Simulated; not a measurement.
# F-CC-F chair bilayer: electron bands in an electric field

F-CC-F chair bilayer, with a = 2.598 Å in the plane. A PBE calculation by the program (a plane-wave cutoff of 420 eV and 24 × 24 × 1 k-points). The field stands at right angles to the layer. Each panel has its zero at its own valence-band top.

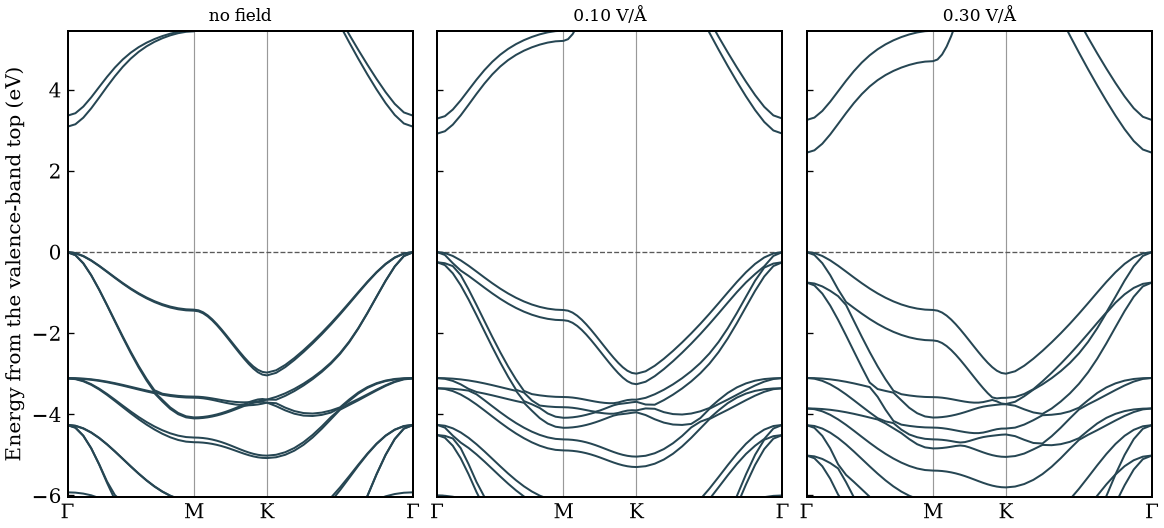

| field | gap on the path (eV) | smallest vertical gap (eV) | valence top | conduction bottom |
| --- | --- | --- | --- | --- |
| no field | 3.09 | 3.09 | Γ | Γ |
| 0.10 V/Å | 2.92 | 2.92 | Γ | Γ |
| 0.30 V/Å | 2.45 | 2.45 | Γ | Γ |

The gap on this path is largest with no field, 3.09 eV, and smallest with 0.30 V/Å, 2.45 eV. Gaps from PBE tend to fall short of measured ones, often by a third or more.

Wall times of the underlying runs (PBE-D3(BJ), CF, 8 atoms, k-mesh 24×24×1, cutoff 420 eV), all on 2 threads of Intel Xeon at 2.50GHz (Skylake/Cascade Lake), shared host:

| run | runs | wall time |
| --- | --- | --- |
| SCF, bands and DOS | 1 | 53 s |
| SCF and bands | 2 | 55 s each |
